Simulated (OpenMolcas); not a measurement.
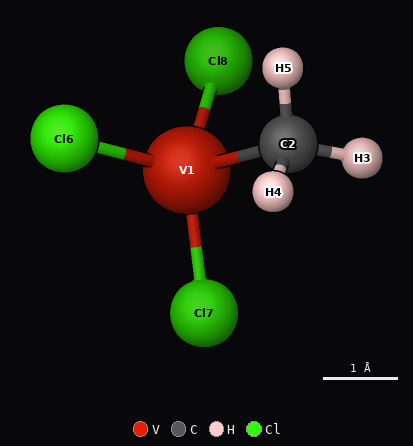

*The structure as given in the input (ball-and-stick view, seen at a tilt; atoms are numbered from 1 in the order of the input). Sticks mark near contacts.*

Bond lengths as drawn: Cl–V 1.98 to 2.07 Å, C–H 1.09 Å and C–V 2.07 Å.

Run report: CH$_{3}$Cl$_{3}$V, single-point calculation (part 1 of 3)

System: CH$_{3}$Cl$_{3}$V, multiplicity 2.
Method: HF/ANO-RCC-MB, ROHF, DKH2 (OpenMolcas 26.06).

The geometry comes from this level: GFN2-xTB.

## The input
```
* CH3Cl3V Hartree-Fock

&GATEWAY
  BASISSET
  V.ANO-RCC-MB....
  V1 -0.118580 0.001720 -1.057020 angstrom
  End of Basis
  BASISSET
  C.ANO-RCC-MB....
  C2 -0.023620 -0.001010 1.012420 angstrom
  End of Basis
  BASISSET
  H.ANO-RCC-MB....
  H3 -1.031160 0.032130 1.436420 angstrom
  H4 0.543150 0.870640 1.346940 angstrom
  H5 0.486350 -0.905770 1.351520 angstrom
  End of Basis
  BASISSET
  Cl.ANO-RCC-MB....
  Cl6 1.930810 -0.014040 -1.375570 angstrom
  Cl7 -0.881500 1.810040 -1.356120 angstrom
  Cl8 -0.905450 -1.793720 -1.358600 angstrom
  End of Basis

&SEWARD
  RELATIVISTIC
  R02E00

&SCF
  UHF
  SPIN
  2
  PRORBITALS
  1 1

&RASSCF
  FILEORB
  $Project.UnaOrb
  SPIN
  2
  NACTEL
  1 0 0
  INACTIVE
  41
  RAS2
  1
  OUTORBITALS
  Canonical
  ORBLISTING
  Nothing
```

Machine: 1 thread of Arm Neoverse V2, 24 GiB of memory available, shared host.

Launched with:
```bash
export MOLCAS_MEM=1860
pymolcas step1.input > step1.log
```

## What the program printed
```
--- Start Module: gateway ---

                                              &GATEWAY

                       available to each process: 1.9 GB of memory, 1 thread

++    Symmetry information:
      ---------------------

                    Character Table for C1

                             E
                    a        1  x, y, xy, Rz, z, xz, Ry, yz, Rx, I
--

++    Basis set information:
      ----------------------

      Basis set label: V.ANO-RCC...4S3P1D.

      Electronic valence basis set:
      ------------------
      Associated Effective Charge  23.000000 au
      Associated Actual Charge     23.000000 au
      Nuclear Model: Point charge

      Shell  nPrim  nBasis  Cartesian Spherical Contaminant
         s      21       4        X
         p      15       3        X
         d      10       1                 X

      Basis set label: C.ANO-RCC...2S1P.

      Electronic valence basis set:
      ------------------
      Associated Effective Charge   6.000000 au
      Associated Actual Charge      6.000000 au
      Nuclear Model: Point charge

      Shell  nPrim  nBasis  Cartesian Spherical Contaminant
         s      14       2        X
         p       9       1        X

      Basis set label: H.ANO-RCC...1S.

      Electronic valence basis set:
      ------------------
      Associated Effective Charge   1.000000 au
      Associated Actual Charge      1.000000 au
      Nuclear Model: Point charge

      Shell  nPrim  nBasis  Cartesian Spherical Contaminant
         s       8       1        X

      Basis set label: CL.ANO-RCC...3S2P.

      Electronic valence basis set:
      ------------------
      Associated Effective Charge  17.000000 au
      Associated Actual Charge     17.000000 au
      Nuclear Model: Point charge

      Shell  nPrim  nBasis  Cartesian Spherical Contaminant
         s      17       3        X
         p      12       2        X
--

++    Molecular structure info:
      -------------------------

                    ************************************************
                    **** Cartesian Coordinates / bohr, angstrom ****
                    ************************************************

     Center  Label                x              y              z                     x              y              z
        1      V1              -0.224084       0.003250      -1.997478             -0.118580       0.001720      -1.057020
        2      C2              -0.044635      -0.001909       1.913197             -0.023620      -0.001010       1.012420
        3      H3              -1.948610       0.060717       2.714440             -1.031160       0.032130       1.436420
        4      H4               1.026405       1.645271       2.545348              0.543150       0.870640       1.346940
        5      H5               0.919068      -1.711657       2.554003              0.486350      -0.905770       1.351520
        6      CL6              3.648702      -0.026532      -2.599451              1.930810      -0.014040      -1.375570
        7      CL7             -1.665794       3.420480      -2.562695             -0.881500       1.810040      -1.356120
        8      CL8             -1.711053      -3.389640      -2.567382             -0.905450      -1.793720      -1.358600

                    ***************************************
                    *    InterNuclear Distances / bohr    *
                    ***************************************

               1 V1            2 C2            3 H3            4 H4            5 H5            6 CL6
    1 V1       0.000000
    2 C2       3.914793        0.000000
    3 H3       5.017915        2.066648        0.000000
    4 H4       4.989712        2.063963        3.374925        0.000000
    5 H5       4.996367        2.064606        3.375001        3.358655        0.000000
    6 CL6      3.919404        5.831409        7.718481        6.011682        6.070307        0.000000
    7 CL7      3.751727        5.862978        6.262280        6.040811        7.694215        6.334596
    8 CL8      3.748009        5.859117        6.313402        7.680104        5.996811        6.327598

               7 CL7           8 CL8
    7 CL7      0.000000
    8 CL8      6.810271        0.000000

                    *******************************************
                    *    InterNuclear Distances / angstrom    *
                    *******************************************

               1 V1            2 C2            3 H3            4 H4            5 H5            6 CL6
    1 V1       0.000000
    2 C2       2.071619        0.000000
    3 H3       2.655366        1.093623        0.000000
    4 H4       2.640442        1.092202        1.785933        0.000000
    5 H5       2.643964        1.092542        1.785973        1.777324        0.000000
    6 CL6      2.074059        3.085849        4.084444        3.181245        3.212268        0.000000
    7 CL7      1.985328        3.102554        3.313856        3.196660        4.071603        3.352124
    8 CL8      1.983361        3.100511        3.340908        4.064136        3.173376        3.348420

               7 CL7           8 CL8
    7 CL7      0.000000
    8 CL8      3.603840        0.000000

                    **************************************
                    *    Valence Bond Angles / degree    *
                    **************************************
                          Atom centers                 Phi
                      3 H3       2 C2       4 H4       109.58
                      3 H3       2 C2       5 H5       109.56
                      4 H4       2 C2       5 H5       108.88
--

            Nuclear Potential Energy            576.29393542 au

--- Stop Module: gateway /rc=_RC_ALL_IS_WELL_ ---

--- Start Module: seward ---

                                              &SEWARD

                       available to each process: 1.9 GB of memory, 1 thread

               SEWARD will generate:
                  Multipole Moment integrals up to order  2
                  Kinetic Energy integrals
                  Nuclear Attraction integrals (point charge)
                  One-Electron Hamiltonian integrals
                  Velocity integrals
                  Relativistic Douglas-Kroll-Hess integrals:
                    - Parametrization         : EXP
                    - DKH order of Hamiltonian: 2
                    - DKH order of Properties : 0
                         - multipole moment operators
                         - electric potential operators
                         - contact operators
                  Orbital angular momentum around ( -0.0143   0.0017  -1.9969 )
                  Velocity quadrupole around ( -0.0143   0.0017  -1.9969 )
                  Atomic mean-field integrals
                  Two-Electron Repulsion integrals

                   Integrals are discarded if absolute value <: 1.00E-14
                   Integral cutoff threshold is set to       <: 1.00E-16

            Nuclear Potential Energy            576.29393542 au

      Basis set specifications :
      Symmetry species         a
      Basis functions           53

--- Stop Module: seward /rc=_RC_ALL_IS_WELL_ ---
--- Module seward spent 5 seconds ---

--- Start Module: scf ---

                                                &SCF

                       available to each process: 1.9 GB of memory, 1 thread

++    Input section:
      --------------

      Header of the integral files:

      Cartesian coordinates in angstrom:
      -----------------------------------------------------
      No.  Label        X            Y            Z
      -----------------------------------------------------
       1   V1        -0.11858000   0.00172000  -1.05702000
       2   C2        -0.02362000  -0.00101000   1.01242000
       3   H3        -1.03116000   0.03213000   1.43642000
       4   H4         0.54315000   0.87064000   1.34694000
       5   H5         0.48635000  -0.90577000   1.35152000
       6   CL6        1.93081000  -0.01404000  -1.37557000
       7   CL7       -0.88150000   1.81004000  -1.35612000
       8   CL8       -0.90545000  -1.79372000  -1.35860000
      -----------------------------------------------------
      Nuclear repulsion energy =  576.29393542
--

++    Orbital specifications:
      -----------------------

      Symmetry species               1
                                     a
      Frozen orbitals                0
      Occupied orbitals alpha       42
      Occupied orbitals beta        41
      Secondary orbitals alpha      11
      Secondary orbitals beta       12
      Deleted orbitals               0
      Total number of orbitals      53
      Number of basis functions     53
--

      Molecular charge                           0.000

++    Optimization specifications:
      ----------------------------

      SCF Algorithm: Conventional USCF
      D(i)-D(i-1) density differences are used
      Number of density matrices in core                 5
      Maximum number of NDDO SCF iterations            400
      Maximum number of HF SCF iterations              400
      Threshold for SCF energy change             1.00E-09
      Threshold for density matrix                1.00E-04
      Threshold for Fock matrix                   1.50E-04
      Threshold for linear dependence             1.00E-09
      Threshold at which DIIS is turned on        1.50E-01
      Maximum depth in the DIIS procedure                5
      Maximum depth in the BFGS Hessian update          30
      Threshold at which QNR/C2DIIS is turned on  7.50E-02
      Threshold for Norm(delta) (QNR/C2DIIS)      1.00E-03
      All orbitals punched on: UHFORB
--

      Input vectors read from INPORB
      Orbital file label: *Guess orbitals

++ Convergence information
                               UHF SCF        iterations: Energy and convergence statistics

Iter     Tot. SCF        One-elec.       Two-elec.     Energy      Max Dij or  Max Fij      DNorm      TNorm      AccCon     Time
         Energy          Energy          Energy        Change      Delta Norm                                                in Sec.

 The total and one-electron energies are shifted by a value of      2000. a.u.

   1  -369.344037804 -2429.804716462  1484.166743238   0.00E+00    6.83E-01*   3.34E-01*    1.30E+01   2.65E+02   None         0.
   2  -369.731251829 -2393.397991220  1447.372803970  -3.87E-01*   1.68E-01*   1.40E-01*    4.14E+00   2.61E+02   EDIIS        0.
   3  -370.399943543 -2410.854312198  1464.160433234  -6.69E-01*   1.26E-01*   3.49E-02*    1.63E+00   2.63E+02   EDIIS        0.
   4  -370.407053068 -2407.410084819  1460.709096331  -7.11E-03*   5.30E-02*   1.48E-02*    5.24E-01   2.62E+02   c2DIIS       0.
   5  -370.417943083 -2409.628625322  1462.916746818  -1.09E-02*   9.39E-02*   1.00E-02*    2.80E-01   2.63E+02   QNRc2DIIS    0.
   6  -370.419942024 -2409.454736367  1462.740858922  -2.00E-03*   2.34E-01*   8.72E-03*    1.42E-01   2.63E+02   QNRc2DIIS    0.
   7  -370.421661201 -2410.320809629  1463.605213008  -1.72E-03*   6.19E-02*   1.01E-02*    3.58E-01   2.63E+02   QNRc2DIIS    0.
   8  -370.422827932 -2410.014353978  1463.297590626  -1.17E-03*   4.73E-02*   7.33E-03*    9.59E-02   2.63E+02   QNRc2DIIS    0.
   9  -370.422501075 -2409.547375466  1462.830938971   3.27E-04*   1.02E-01*   1.31E-02*    8.25E-02   2.63E+02   QNRc2DIIS    0.
  10  -370.423237396 -2410.528633981  1463.811461165  -7.36E-04*   6.79E-02*   1.28E-02*    1.47E-01   2.63E+02   QNRc2DIIS    0.
  11  -370.424898035 -2410.183834108  1463.465000652  -1.66E-03*   7.18E-02*   9.54E-03*    9.69E-02   2.63E+02   QNRc2DIIS    0.
  12  -370.426024594 -2409.790262777  1463.070302763  -1.13E-03*   3.28E-01*   1.28E-02*    1.04E-01   2.63E+02   QNRc2DIIS    0.
  13  -370.431179962 -2409.606986236  1462.881870853  -5.16E-03*   1.41E-01*   2.09E-02*    4.72E-01   2.63E+02   QNRc2DIIS    0.
  14  -370.432171288 -2411.059105743  1464.332999035  -9.91E-04*   6.85E-02*   1.17E-02*    2.11E-01   2.63E+02   QNRc2DIIS    0.
  15  -370.434140783 -2410.515400674  1463.787324470  -1.97E-03*   5.33E-02*   6.50E-03*    1.06E-01   2.63E+02   QNRc2DIIS    0.
  16  -370.434845879 -2410.358683651  1463.629902351  -7.05E-04*   2.05E-01*   9.02E-03*    8.38E-02   2.63E+02   QNRc2DIIS    0.
  17  -370.436306344 -2410.634790592  1463.904548828  -1.46E-03*   3.09E-02*   3.82E-03*    3.21E-01   2.63E+02   QNRc2DIIS    0.
  18  -370.436431960 -2410.698113190  1463.967745810  -1.26E-04*   1.68E-02*   1.27E-03*    4.79E-02   2.63E+02   QNRc2DIIS    0.
  19  -370.436449386 -2410.748348661  1464.017963855  -1.74E-05*   1.48E-02*   3.48E-04*    2.64E-02   2.63E+02   QNRc2DIIS    0.
  20  -370.436450699 -2410.768217285  1464.037831165  -1.31E-06*   1.04E-02*   3.03E-04*    2.35E-02   2.63E+02   QNRc2DIIS    0.
  21  -370.436452121 -2410.756595484  1464.026207942  -1.42E-06*   3.52E-03*   1.47E-04     1.66E-02   2.63E+02   QNRc2DIIS    0.
  22  -370.436452639 -2410.759585734  1464.029197675  -5.18E-07*   2.11E-04    3.78E-05     5.55E-03   2.63E+02   QNRc2DIIS    0.
  23  -370.436452650 -2410.759703586  1464.029315516  -1.08E-08*   9.30E-04    3.55E-05     3.49E-04   2.63E+02   QNRc2DIIS    0.
  24  -370.436452687 -2410.759423741  1464.029035634  -3.69E-08*   3.52E-04    2.19E-05     1.64E-03   2.63E+02   QNRc2DIIS    0.
  25  -370.436452694 -2410.759294574  1464.028906460  -7.22E-09*   4.87E-04    2.29E-05     6.29E-04   2.63E+02   QNRc2DIIS    0.
  26  -370.436452706 -2410.759132156  1464.028744030  -1.25E-08*   6.98E-04    2.02E-05     8.83E-04   2.63E+02   QNRc2DIIS    0.
  27  -370.436452726 -2410.759282725  1464.028894579  -1.92E-08*   1.60E-04    8.06E-06     1.25E-03   2.63E+02   QNRc2DIIS    0.
  28  -370.436452727 -2410.759313992  1464.028925845  -1.82E-09*   1.97E-04    6.35E-06     2.77E-04   2.63E+02   QNRc2DIIS    0.
  29  -370.436452729 -2410.759318160  1464.028930011  -1.78E-09*   6.94E-05    2.95E-06     3.29E-04   2.63E+02   QNRc2DIIS    0.
  30  -370.436452730 -2410.759309119  1464.028920969  -3.55E-10    1.53E-05    2.69E-06     1.14E-04   2.63E+02   QNRc2DIIS    0.

       Convergence after  30 Iterations
--
```

Cost: the OpenMolcas run behind this (8 atoms in its input) took 9.6 s (wall time) on one thread of Arm Neoverse V2. The machine was shared with other jobs.
